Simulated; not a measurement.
Input file:

```
crystal:
  periodic: [false, false, false]
  atoms:
    - {symbol: C, position_ang: [-1.355926, -0.183697, 0.523601]}
    - {symbol: C, position_ang: [0.097103, 0.139110, 0.333481]}
    - {symbol: O, position_ang: [0.426609, 1.217916, 1.137769]}
    - {symbol: Si, position_ang: [1.009755, -0.261026, -1.237742]}
    - {symbol: S, position_ang: [1.255326, -1.368588, 0.520208]}
    - {symbol: H, position_ang: [-1.555728, -0.418526, 1.572327]}
    - {symbol: H, position_ang: [-1.655540, -1.032714, -0.089619]}
    - {symbol: H, position_ang: [-1.957157, 0.685984, 0.245897]}
    - {symbol: H, position_ang: [1.367369, 1.402058, 1.057694]}
    - {symbol: H, position_ang: [0.324339, -0.883363, -2.395455]}
    - {symbol: H, position_ang: [2.109249, 0.645846, -1.647559]}
basis:
  gaussian: {orbitals: def2-TZVPP}
hamiltonian: {xc: pbe0, dispersion: d4}
output: {orbitals: {seedname: orbitals}}
```

Command:

```sh
dft run in.yaml --threads 4 --pin off --events-out ev --progress --plain --max-ram 10444MiB
```

Geometry: PBE0-D4/def2-TZVP.

Method: RKS PBE0-D4/def2-TZVPP.

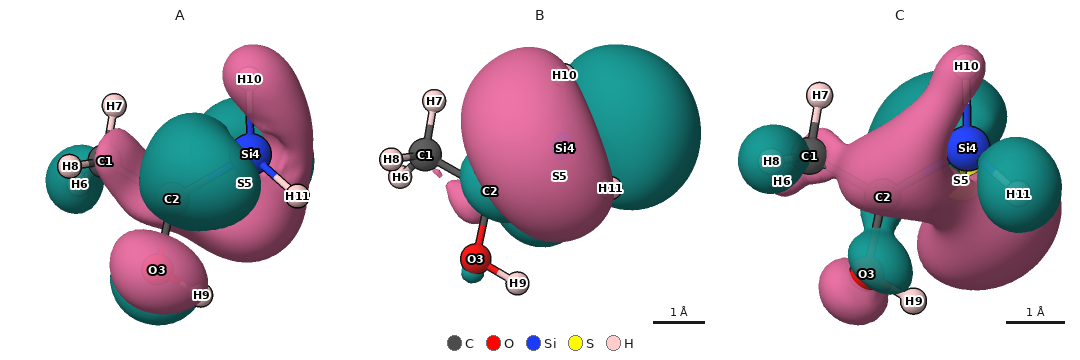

C2H6OSSi (SMILES CC1(O)[SiH2]S1). Three frontier orbitals at ±0.08 Å⁻³ᐟ² (teal and pink are the two phases), in no order.

**Which picture is the HOMO−1, the HOMO and the LUMO?**

C is the HOMO−1 (−7.26 eV). Its weight (Hirshfeld) is mainly on S5 (about 65 %), Si4 (about 10 %) and C2 (about 10 %). A is the HOMO (−6.90 eV). Its weight (Hirshfeld) is mainly on S5 (about 35 %), O3 (about 20 %), C2 (about 15 %) and Si4 (about 15 %). B is the LUMO (−0.50 eV). It lies mainly on Si4 (about 55 %), S5 (about 20 %), H10 (about 5 %), H11 (about 5 %) and C2 (about 5 %).

**What is the HOMO–LUMO gap?**

6.40 eV between the orbital energies.

Time and hardware: the PBE0-D4/def2-TZVPP single point behind this (11 atoms in its input) needed 2.7 s on 4 threads of Arm Neoverse V2. The host was shared with other jobs. The program was a development build.
